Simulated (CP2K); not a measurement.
# Inner-shell spectrum of succinimide, part 2 of 2

Aim: the absorption lines of gas-phase succinimide (C K edge), atom by atom, and how they depend on functional, basis and the core-level correction.

CP2K 2026.2; core excitations of succinimide by linear-response TDDFT with core-valence separation.

So far. Step 2 (Geometry): The optimisation converged. Bond lengths (Å): O1–C2 1.219, C2–C3 1.527, C2–N7 1.394, C3–C4 1.537, C4–C5 1.528, C5–O6 1.219, C5–N7 1.393, C–H 1.097, N–H 1.018. Step 4 (GW2X correction, C K edge): Against PBEh(45%) in aug-cc-pVDZ, the leading lines move by +6.42 eV (C2, to 289.56) and +6.09 eV (C3, to 290.57).

### Step 5. Another functional, C K edge

Level of this step: core excitations by linear-response TDDFT with core-valence separation, all-electron GAPW, PBE0 (CP2K).

Changed: functional from PBEh(45%) to PBE0.

run.inp

```
&GLOBAL
  PROJECT mol
  RUN_TYPE ENERGY
  PRINT_LEVEL LOW
  PREFERRED_DIAG_LIBRARY SCALAPACK
&END GLOBAL
&FORCE_EVAL
  &DFT
    BASIS_SET_FILE_NAME EMSL_BASIS_SETS
    POTENTIAL_FILE_NAME POTENTIAL
    AUTO_BASIS RI_XAS MEDIUM
    CHARGE 0
    &MGRID
      CUTOFF 300
      REL_CUTOFF 50
      NGRIDS 5
    &END MGRID
    &QS
      METHOD GAPW
    &END QS
    &POISSON
      PERIODIC NONE
      PSOLVER WAVELET
    &END POISSON
    &SCF
      SCF_GUESS ATOMIC
      EPS_SCF 1.0E-07
      MAX_SCF 60
    &END SCF
    &XC
      &XC_FUNCTIONAL
        &HYB_GGA_XC_PBEH
        &END HYB_GGA_XC_PBEH
      &END XC_FUNCTIONAL
      &HF
        FRACTION 0.25
        &MEMORY
          MAX_MEMORY 6000
        &END MEMORY
      &END HF
    &END XC
    &XAS_TDP
      &DONOR_STATES
        DEFINE_EXCITED BY_INDEX
        ATOM_LIST 2 3
        STATE_TYPES 1s 1s
        N_SEARCH 7
        LOCALIZE
      &END DONOR_STATES
      TAMM_DANCOFF T
      N_EXCITED 30
      GRID C 150 200
      &KERNEL
        RI_REGION 3
        &XC_FUNCTIONAL
          &HYB_GGA_XC_PBEH
          &END HYB_GGA_XC_PBEH
        &END XC_FUNCTIONAL
        &EXACT_EXCHANGE
          FRACTION 0.25
        &END EXACT_EXCHANGE
      &END KERNEL
    &END XAS_TDP
    &LOCALIZE
    &END LOCALIZE
  &END DFT
  &SUBSYS
    &CELL
      ABC 13 13 13
      PERIODIC NONE
    &END CELL
    &TOPOLOGY
      &CENTER_COORDINATES
      &END CENTER_COORDINATES
    &END TOPOLOGY
    &COORD
      O     2.404292    0.432335    0.695895
      C     1.240514    0.267486    0.373675
      C     0.565274   -0.997276   -0.150823
      C    -0.902342   -0.609526   -0.390511
      C    -1.004743    0.862573    0.006108
      O    -1.979351    1.593951   -0.020965
      N     0.262474    1.259054    0.428292
      H     0.694950   -1.792940    0.593934
      H     1.090014   -1.324375   -1.057674
      H    -1.613985   -1.183957    0.215856
      H    -1.220323   -0.713757   -1.435758
      H     0.463225    2.206434    0.741970
    &END COORD
    &KIND O
      BASIS_SET aug-cc-pVDZ
      POTENTIAL ALL
    &END KIND
    &KIND C
      BASIS_SET aug-cc-pVDZ
      POTENTIAL ALL
    &END KIND
    &KIND N
      BASIS_SET aug-cc-pVDZ
      POTENTIAL ALL
    &END KIND
    &KIND H
      BASIS_SET aug-cc-pVDZ
      POTENTIAL ALL
    &END KIND
  &END SUBSYS
&END FORCE_EVAL
```

Started as:

```bash
$ OMP_NUM_THREADS=4 cp2k.psmp -i run.inp -o run.out
```

Numbers of over 12 decimals in the logs are rounded to 6 here.

Output:

```text
 [... SCF ...]
 Total energy:                                              -360.327429
 [...]
  # Start of calculations for donor state of type 1s for atom   2 of kind C
    The following localized MO(s) have been associated with the donor state(s)
    based on the overlap with the components of a minimal STO basis:
                                             Spin   MO index     overlap(sum)
                                                1          5          0.99876
[...]
Mulliken population analysis retricted to the associated MO(s) yields:
                                                  Spin  MO index     charge
                                                     1         7      0.989
    Calculations done:
    First singlet XAS excitation energy (eV):                276.993256
  !===========================================================================!
  !     End of TDDFPT driven X-rays absorption spectroscopy calculations      !
  !===========================================================================!
 ENERGY| Total FORCE_EVAL ( QS ) energy [hartree]           -360.327429
```

Run time: 48 s. Hardware: 4 threads of Arm Neoverse V1, shared host; peak memory 2.4 GiB; 2.5 min of CPU time.

Against PBEh(45%) in aug-cc-pVDZ, the leading lines move by -5.04 eV (C2, to 278.10) and -6.52 eV (C3, to 277.96); the strength of C2's goes from 0.0740 to 0.0597. The next line of C2 over the strength cut lies 2.42 eV higher, against 5.78.

### Step 6. GW2X on another functional, C K edge

Changed: functional from PBEh(45%) to PBE0 and GW2X switched on. The orbitals of the earlier run with this functional and basis are copied in, so most of the SCF is skipped.

run.inp

```
&GLOBAL
  PROJECT mol
  RUN_TYPE ENERGY
  PRINT_LEVEL LOW
  PREFERRED_DIAG_LIBRARY SCALAPACK
&END GLOBAL
&FORCE_EVAL
  &DFT
    BASIS_SET_FILE_NAME EMSL_BASIS_SETS
    POTENTIAL_FILE_NAME POTENTIAL
    AUTO_BASIS RI_XAS MEDIUM
    CHARGE 0
    &MGRID
      CUTOFF 300
      REL_CUTOFF 50
      NGRIDS 5
    &END MGRID
    &QS
      METHOD GAPW
    &END QS
    &POISSON
      PERIODIC NONE
      PSOLVER WAVELET
    &END POISSON
    &SCF
      SCF_GUESS RESTART
      EPS_SCF 1.0E-07
      MAX_SCF 60
    &END SCF
    &XC
      &XC_FUNCTIONAL
        &HYB_GGA_XC_PBEH
        &END HYB_GGA_XC_PBEH
      &END XC_FUNCTIONAL
      &HF
        FRACTION 0.25
        &MEMORY
          MAX_MEMORY 6000
        &END MEMORY
      &END HF
    &END XC
    &XAS_TDP
      &DONOR_STATES
        DEFINE_EXCITED BY_INDEX
        ATOM_LIST 2 3
        STATE_TYPES 1s 1s
        N_SEARCH 7
        LOCALIZE
      &END DONOR_STATES
      TAMM_DANCOFF T
      N_EXCITED 30
      GRID C 150 200
      &KERNEL
        RI_REGION 3
        &XC_FUNCTIONAL
          &HYB_GGA_XC_PBEH
          &END HYB_GGA_XC_PBEH
        &END XC_FUNCTIONAL
        &EXACT_EXCHANGE
          FRACTION 0.25
        &END EXACT_EXCHANGE
      &END KERNEL
      &GW2X
      &END GW2X
    &END XAS_TDP
    &LOCALIZE
    &END LOCALIZE
  &END DFT
  &SUBSYS
    &CELL
      ABC 13 13 13
      PERIODIC NONE
    &END CELL
    &TOPOLOGY
      &CENTER_COORDINATES
      &END CENTER_COORDINATES
    &END TOPOLOGY
    &COORD
      O     2.404292    0.432335    0.695895
      C     1.240514    0.267486    0.373675
      C     0.565274   -0.997276   -0.150823
      C    -0.902342   -0.609526   -0.390511
      C    -1.004743    0.862573    0.006108
      O    -1.979351    1.593951   -0.020965
      N     0.262474    1.259054    0.428292
      H     0.694950   -1.792940    0.593934
      H     1.090014   -1.324375   -1.057674
      H    -1.613985   -1.183957    0.215856
      H    -1.220323   -0.713757   -1.435758
      H     0.463225    2.206434    0.741970
    &END COORD
    &KIND O
      BASIS_SET aug-cc-pVDZ
      POTENTIAL ALL
    &END KIND
    &KIND C
      BASIS_SET aug-cc-pVDZ
      POTENTIAL ALL
    &END KIND
    &KIND N
      BASIS_SET aug-cc-pVDZ
      POTENTIAL ALL
    &END KIND
    &KIND H
      BASIS_SET aug-cc-pVDZ
      POTENTIAL ALL
    &END KIND
  &END SUBSYS
&END FORCE_EVAL
```

Output:

```text
 [... SCF ...]
 Total energy:                                              -360.327429
 [...]
  # Start of calculations for donor state of type 1s for atom   2 of kind C
    The following localized MO(s) have been associated with the donor state(s)
    based on the overlap with the components of a minimal STO basis:
                                             Spin   MO index     overlap(sum)
                                                1          5          0.99876
[...]
3                        0.009758
      Final GW2X shift for this donor MO (eV):  13.263583
    Calculations done:
    First singlet XAS excitation energy (eV):                290.256839
    Ionization potentials for XPS (GW2X):                    292.853930
  !===========================================================================!
  !     End of TDDFPT driven X-rays absorption spectroscopy calculations      !
  !===========================================================================!
 ENERGY| Total FORCE_EVAL ( QS ) energy [hartree]           -358.614100
```

Run time: 21 s. Hardware: 4 threads; peak memory 2.5 GiB.

The closing ENERGY line (-358.614 Ha) differs from the SCF total energy (-360.327 Ha); it is printed after the GW2X step and isn't used here.

Against PBEh(45%) in aug-cc-pVDZ, the leading lines move by +8.50 eV (C2, to 291.64) and +6.75 eV (C3, to 291.23). The next line of C2 over the strength cut lies 2.41 eV higher, against 5.78.

```csv
atom,GW2X shift (eV),core ionisation energy (eV),leading line (eV),term value (eV)
C2,13.54,295.74,291.64,4.10
C3,13.26,292.85,291.23,1.62
```

### Step 7. Another basis, C K edge

Changed: basis from aug-cc-pVDZ to 6-31G*.

run.inp

```
&GLOBAL
  PROJECT mol
  RUN_TYPE ENERGY
  PRINT_LEVEL LOW
  PREFERRED_DIAG_LIBRARY SCALAPACK
&END GLOBAL
&FORCE_EVAL
  &DFT
    BASIS_SET_FILE_NAME EMSL_BASIS_SETS
    POTENTIAL_FILE_NAME POTENTIAL
    AUTO_BASIS RI_XAS MEDIUM
    CHARGE 0
    &MGRID
      CUTOFF 300
      REL_CUTOFF 50
      NGRIDS 5
    &END MGRID
    &QS
      METHOD GAPW
    &END QS
    &POISSON
      PERIODIC NONE
      PSOLVER WAVELET
    &END POISSON
    &SCF
      SCF_GUESS ATOMIC
      EPS_SCF 1.0E-07
      MAX_SCF 60
    &END SCF
    &XC
      &XC_FUNCTIONAL
        &HYB_GGA_XC_PBEH
          _BETA 0.45
        &END HYB_GGA_XC_PBEH
      &END XC_FUNCTIONAL
      &HF
        FRACTION 0.45
        &MEMORY
          MAX_MEMORY 6000
        &END MEMORY
      &END HF
    &END XC
    &XAS_TDP
      &DONOR_STATES
        DEFINE_EXCITED BY_INDEX
        ATOM_LIST 2 3
        STATE_TYPES 1s 1s
        N_SEARCH 7
        LOCALIZE
      &END DONOR_STATES
      TAMM_DANCOFF T
      N_EXCITED 30
      GRID C 150 200
      &KERNEL
        RI_REGION 3
        &XC_FUNCTIONAL
          &HYB_GGA_XC_PBEH
            _BETA 0.45
          &END HYB_GGA_XC_PBEH
        &END XC_FUNCTIONAL
        &EXACT_EXCHANGE
          FRACTION 0.45
        &END EXACT_EXCHANGE
      &END KERNEL
    &END XAS_TDP
    &LOCALIZE
    &END LOCALIZE
  &END DFT
  &SUBSYS
    &CELL
      ABC 13 13 13
      PERIODIC NONE
    &END CELL
    &TOPOLOGY
      &CENTER_COORDINATES
      &END CENTER_COORDINATES
    &END TOPOLOGY
    &COORD
      O     2.404292    0.432335    0.695895
      C     1.240514    0.267486    0.373675
      C     0.565274   -0.997276   -0.150823
      C    -0.902342   -0.609526   -0.390511
      C    -1.004743    0.862573    0.006108
      O    -1.979351    1.593951   -0.020965
      N     0.262474    1.259054    0.428292
      H     0.694950   -1.792940    0.593934
      H     1.090014   -1.324375   -1.057674
      H    -1.613985   -1.183957    0.215856
      H    -1.220323   -0.713757   -1.435758
      H     0.463225    2.206434    0.741970
    &END COORD
    &KIND O
      BASIS_SET 6-31G*
      POTENTIAL ALL
    &END KIND
    &KIND C
      BASIS_SET 6-31G*
      POTENTIAL ALL
    &END KIND
    &KIND N
      BASIS_SET 6-31G*
      POTENTIAL ALL
    &END KIND
    &KIND H
      BASIS_SET 6-31G*
      POTENTIAL ALL
    &END KIND
  &END SUBSYS
&END FORCE_EVAL
```

Output:

```text
 [... SCF ...]
 Total energy:                                              -360.282461
 [...]
  # Start of calculations for donor state of type 1s for atom   2 of kind C
    The following localized MO(s) have been associated with the donor state(s)
    based on the overlap with the components of a minimal STO basis:
                                             Spin   MO index     overlap(sum)
                                                1          5          1.00050
[...]
Mulliken population analysis retricted to the associated MO(s) yields:
                                                  Spin  MO index     charge
                                                     1         7      0.997
    Calculations done:
    First singlet XAS excitation energy (eV):                283.807829
  !===========================================================================!
  !     End of TDDFPT driven X-rays absorption spectroscopy calculations      !
  !===========================================================================!
 ENERGY| Total FORCE_EVAL ( QS ) energy [hartree]           -360.282461
```

The job ended after 23 s (4 threads; peak memory 1.4 GiB).

Against PBEh(45%) in aug-cc-pVDZ, the leading line moves by +0.10 eV, to 283.24 eV. For C3 the rule picks another line of the list in the two runs, so no shift is given. The next line of C2 over the strength cut lies 6.43 eV higher, against 5.78.

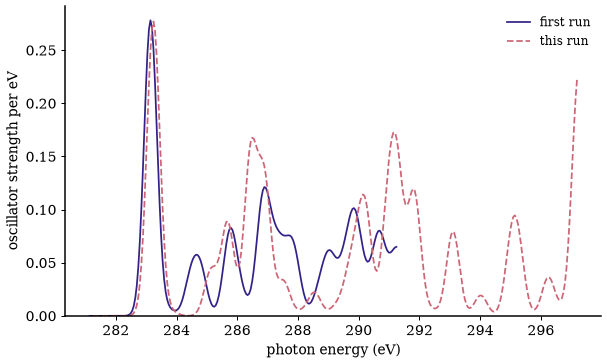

This run beside the first.

### Step 8. Full TDDFT, C K edge

Changed: the Tamm–Dancoff approximation dropped. The orbitals of the earlier run with this functional and basis are copied in, so most of the SCF is skipped.

run.inp

```
&GLOBAL
  PROJECT mol
  RUN_TYPE ENERGY
  PRINT_LEVEL LOW
  PREFERRED_DIAG_LIBRARY SCALAPACK
&END GLOBAL
&FORCE_EVAL
  &DFT
    BASIS_SET_FILE_NAME EMSL_BASIS_SETS
    POTENTIAL_FILE_NAME POTENTIAL
    AUTO_BASIS RI_XAS MEDIUM
    CHARGE 0
    &MGRID
      CUTOFF 300
      REL_CUTOFF 50
      NGRIDS 5
    &END MGRID
    &QS
      METHOD GAPW
    &END QS
    &POISSON
      PERIODIC NONE
      PSOLVER WAVELET
    &END POISSON
    &SCF
      SCF_GUESS RESTART
      EPS_SCF 1.0E-07
      MAX_SCF 60
    &END SCF
    &XC
      &XC_FUNCTIONAL
        &HYB_GGA_XC_PBEH
          _BETA 0.45
        &END HYB_GGA_XC_PBEH
      &END XC_FUNCTIONAL
      &HF
        FRACTION 0.45
        &MEMORY
          MAX_MEMORY 6000
        &END MEMORY
      &END HF
    &END XC
    &XAS_TDP
      &DONOR_STATES
        DEFINE_EXCITED BY_INDEX
        ATOM_LIST 2 3
        STATE_TYPES 1s 1s
        N_SEARCH 7
        LOCALIZE
      &END DONOR_STATES
      TAMM_DANCOFF F
      N_EXCITED 30
      GRID C 150 200
      &KERNEL
        RI_REGION 3
        &XC_FUNCTIONAL
          &HYB_GGA_XC_PBEH
            _BETA 0.45
          &END HYB_GGA_XC_PBEH
        &END XC_FUNCTIONAL
        &EXACT_EXCHANGE
          FRACTION 0.45
        &END EXACT_EXCHANGE
      &END KERNEL
    &END XAS_TDP
    &LOCALIZE
    &END LOCALIZE
  &END DFT
  &SUBSYS
    &CELL
      ABC 13 13 13
      PERIODIC NONE
    &END CELL
    &TOPOLOGY
      &CENTER_COORDINATES
      &END CENTER_COORDINATES
    &END TOPOLOGY
    &COORD
      O     2.404292    0.432335    0.695895
      C     1.240514    0.267486    0.373675
      C     0.565274   -0.997276   -0.150823
      C    -0.902342   -0.609526   -0.390511
      C    -1.004743    0.862573    0.006108
      O    -1.979351    1.593951   -0.020965
      N     0.262474    1.259054    0.428292
      H     0.694950   -1.792940    0.593934
      H     1.090014   -1.324375   -1.057674
      H    -1.613985   -1.183957    0.215856
      H    -1.220323   -0.713757   -1.435758
      H     0.463225    2.206434    0.741970
    &END COORD
    &KIND O
      BASIS_SET aug-cc-pVDZ
      POTENTIAL ALL
    &END KIND
    &KIND C
      BASIS_SET aug-cc-pVDZ
      POTENTIAL ALL
    &END KIND
    &KIND N
      BASIS_SET aug-cc-pVDZ
      POTENTIAL ALL
    &END KIND
    &KIND H
      BASIS_SET aug-cc-pVDZ
      POTENTIAL ALL
    &END KIND
  &END SUBSYS
&END FORCE_EVAL
```

Output:

```text
 [... SCF ...]
 Total energy:                                              -360.342663
 [...]
  # Start of calculations for donor state of type 1s for atom   2 of kind C
    The following localized MO(s) have been associated with the donor state(s)
    based on the overlap with the components of a minimal STO basis:
                                             Spin   MO index     overlap(sum)
                                                1          5          0.99884
[...]
Mulliken population analysis retricted to the associated MO(s) yields:
                                                  Spin  MO index     charge
                                                     1         7      0.991
    Calculations done:
    First singlet XAS excitation energy (eV):                283.732136
  !===========================================================================!
  !     End of TDDFPT driven X-rays absorption spectroscopy calculations      !
  !===========================================================================!
 ENERGY| Total FORCE_EVAL ( QS ) energy [hartree]           -360.342663
```

Elapsed: 19 s, on 4 threads; peak memory 2.3 GiB; 58 s of CPU time.

Against PBEh(45%) in aug-cc-pVDZ, the leading lines stay where they were.

### Step 9. A changed run, C K edge

In this try the input is made faulty on purpose, to show what that does.

run.inp

```
&GLOBAL
  PROJECT mol
  RUN_TYPE ENERGY
  PRINT_LEVEL LOW
  PREFERRED_DIAG_LIBRARY SCALAPACK
&END GLOBAL
&FORCE_EVAL
  &DFT
    BASIS_SET_FILE_NAME EMSL_BASIS_SETS
    POTENTIAL_FILE_NAME POTENTIAL
    AUTO_BASIS RI_XAS MEDIUM
    CHARGE 0
    &MGRID
      CUTOFF 300
      REL_CUTOFF 50
      NGRIDS 5
    &END MGRID
    &QS
      METHOD GAPW
    &END QS
    &POISSON
      PERIODIC NONE
      PSOLVER WAVELET
    &END POISSON
    &SCF
      SCF_GUESS RESTART
      EPS_SCF 1.0E-07
      MAX_SCF 60
    &END SCF
    &XC
      &XC_FUNCTIONAL
        &HYB_GGA_XC_PBEH
          _BETA 0.45
        &END HYB_GGA_XC_PBEH
      &END XC_FUNCTIONAL
      &HF
        FRACTION 0.45
        &MEMORY
          MAX_MEMORY 6000
        &END MEMORY
      &END HF
    &END XC
    &XAS_TDP
      &DONOR_STATES
        DEFINE_EXCITED BY_INDEX
        ATOM_LIST 2 3
        STATE_TYPES 1s 1s
        N_SEARCH 7
      &END DONOR_STATES
      TAMM_DANCOFF T
      N_EXCITED 30
      GRID C 150 200
      &KERNEL
        RI_REGION 3
        &XC_FUNCTIONAL
          &HYB_GGA_XC_PBEH
            _BETA 0.45
          &END HYB_GGA_XC_PBEH
        &END XC_FUNCTIONAL
        &EXACT_EXCHANGE
          FRACTION 0.45
        &END EXACT_EXCHANGE
      &END KERNEL
    &END XAS_TDP
  &END DFT
  &SUBSYS
    &CELL
      ABC 13 13 13
      PERIODIC NONE
    &END CELL
    &TOPOLOGY
      &CENTER_COORDINATES
      &END CENTER_COORDINATES
    &END TOPOLOGY
    &COORD
      O     2.404292    0.432335    0.695895
      C     1.240514    0.267486    0.373675
      C     0.565274   -0.997276   -0.150823
      C    -0.902342   -0.609526   -0.390511
      C    -1.004743    0.862573    0.006108
      O    -1.979351    1.593951   -0.020965
      N     0.262474    1.259054    0.428292
      H     0.694950   -1.792940    0.593934
      H     1.090014   -1.324375   -1.057674
      H    -1.613985   -1.183957    0.215856
      H    -1.220323   -0.713757   -1.435758
      H     0.463225    2.206434    0.741970
    &END COORD
    &KIND O
      BASIS_SET aug-cc-pVDZ
      POTENTIAL ALL
    &END KIND
    &KIND C
      BASIS_SET aug-cc-pVDZ
      POTENTIAL ALL
    &END KIND
    &KIND N
      BASIS_SET aug-cc-pVDZ
      POTENTIAL ALL
    &END KIND
    &KIND H
      BASIS_SET aug-cc-pVDZ
      POTENTIAL ALL
    &END KIND
  &END SUBSYS
&END FORCE_EVAL
```

Output:

```text
 [... SCF ...]
 Total energy:                                              -360.342663
 [...]
  # Start of calculations for donor state of type 1s for atom   2 of kind C
    The following canonical MO(s) have been associated with the donor state(s)
    based on the overlap with the components of a minimal STO basis:
                                             Spin   MO index     overlap(sum)
                                                1          5          0.98610
[...]
Mulliken population analysis retricted to the associated MO(s) yields:
                                                  Spin  MO index     charge
                                                     1         7      0.636
    Calculations done:
    First singlet XAS excitation energy (eV):                285.005429
  !===========================================================================!
  !     End of TDDFPT driven X-rays absorption spectroscopy calculations      !
  !===========================================================================!
 ENERGY| Total FORCE_EVAL ( QS ) energy [hartree]           -360.342663
```

It took 19 s on 4 threads; peak memory 2.3 GiB.

The input has a fault: the core orbitals of equivalent atoms are not localised. Against PBEh(45%) in aug-cc-pVDZ, the leading lines move by +0.19 eV (C2, to 283.33) and +1.07 eV (C3, to 285.55); the strength of C2's goes from 0.0740 to 0.0678. The next line of C2 over the strength cut lies 4.48 eV higher, against 5.78.

The donor orbital has only 64 % of its charge on the excited atom.

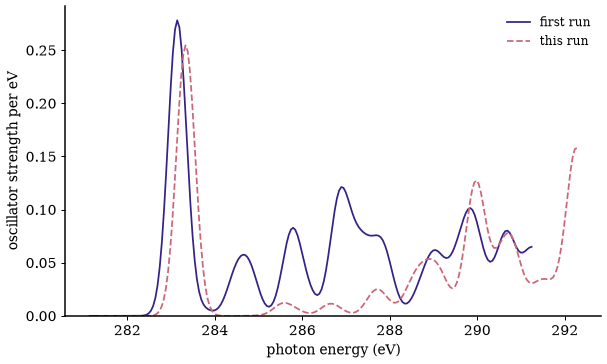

This run beside the first.

### Step 10. The C K edge level by level

```csv
level,exact exchange (%),C2 (eV),C3 (eV)
PBE0,25,278.10,277.96
PBEh(45%),45,283.14,284.48
PBE0 + GW2X,25,291.64,291.23
PBEh(45%) + GW2X,45,289.56,290.57
```

Leading lines.

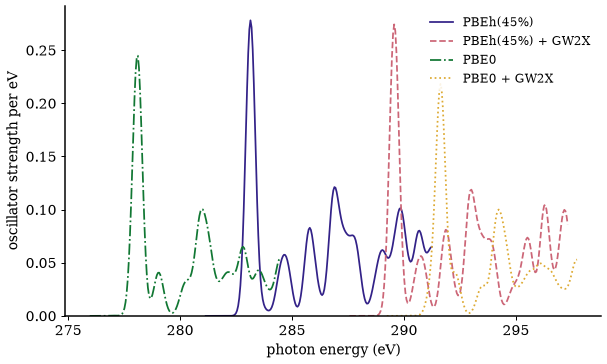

The spectrum at each level.

### Step 11. Results

- C 1s ionisation energy, PBEh(45%) + GW2X: C2 296.20 and C3 293.10 eV
- C K edge, leading lines, PBEh(45%) + GW2X: C2 289.56 eV and C3 290.57 eV

With GW2X the ionisation energy of C2 follows the functional less (295.74 and 296.20 eV) than the term value does (4.10 and 6.64 eV). At the C K edge the leading line of C2 moves from 278.1 eV (PBE0) to 283.1 eV (PBEh(45%)); with GW2X it lies at 291.6 eV (PBE0) and 289.6 eV (PBEh(45%)). At PBEh(45%) + GW2X the leading lines run from C2 (bonded to C, N and O) to C3 (bonded to 2 C and 2 H) over 1.01 eV. Lines are vertical, at one geometry, with no vibrational structure. GW2X ionisation energies and lines can be off by 1 to 2 eV either way, and a good line position may hide errors that cancel. These values hold no scalar relativity, about 0.1 eV for C 1s. Rydberg lines, and the discretised continuum above threshold, depend on the basis and the box.

[Banner, clock and machine lines of the logs are left out without a mark of their own.]

[Logs are printed without paths, hosts, clocks, repeated set-up lines and the standing remarks that a program may print on its own settings, such as how far it seeks lower states.]

[Hosts, paths, dates, database ids (printed as entryN), source tags and the programs' standing remarks are cut or masked in the printed files.]
